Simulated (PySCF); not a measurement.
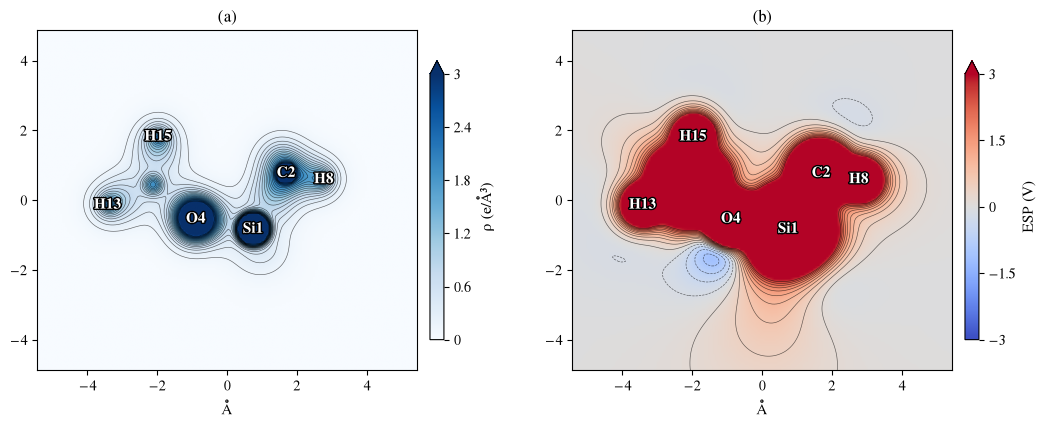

*C2H10O2Si2. (a) total electron density; (b) electrostatic potential on the plane of atoms C2, Si1 and O4.*

Geometry: PBE0-D3(BJ)/def2-SVP.

These are results of PySCF 2.14.0, PBE0/pcSseg-1, SCF density, gas phase, non-relativistic, not measurements.

The calculation's input:

```
{"job": {"kind": "nmr", "xc": "PBE0", "basis": "pcSseg-1"}, "charge": 0, "multiplicity": 1}
Si    -0.595021    -0.081773    -0.436788
C     -0.663722    -1.759324     0.359740
C     -1.527379     1.225850     0.513538
O      0.984764     0.435674    -0.565252
Si     2.499349     0.440525     0.088662
O     -1.205738    -0.271814    -1.970374
H     -0.075953    -2.485466    -0.222422
H     -1.699648    -2.127373     0.414741
H     -0.258550    -1.729741     1.383450
H     -1.109370     1.345490     1.525734
H     -2.592879     0.966914     0.611211
H     -1.457700     2.203029     0.009815
H      3.392613     1.272475    -0.767592
H      2.476398     1.017115     1.469634
H      3.050723    -0.947375     0.168237
H     -1.171621     0.497850    -2.544918
```

Command:

```sh
OMP_NUM_THREADS=1 python cluster_run.py task.json out
```

Q: Describe what can be read from this map.

A:
- The section cuts through Si, C, O and H sites.
- Si–O (1.67 Å): ρ is about 1 e/Å³ halfway.
- C–Si (1.86 Å): ρ is about 1 e/Å³ halfway.
- C–H (1.10 Å): ρ is about 1.9 e/Å³ halfway.
- Outside the dense part of the molecule the potential is most negative (−1.1 V) near O4.

Time and hardware: the PBE0/pcSseg-1 NMR shielding run behind this (16 atoms in its input) needed 22 s of wall time on one thread of Arm Neoverse V2, with a peak memory of 0.88 GiB. The host was shared with other jobs.
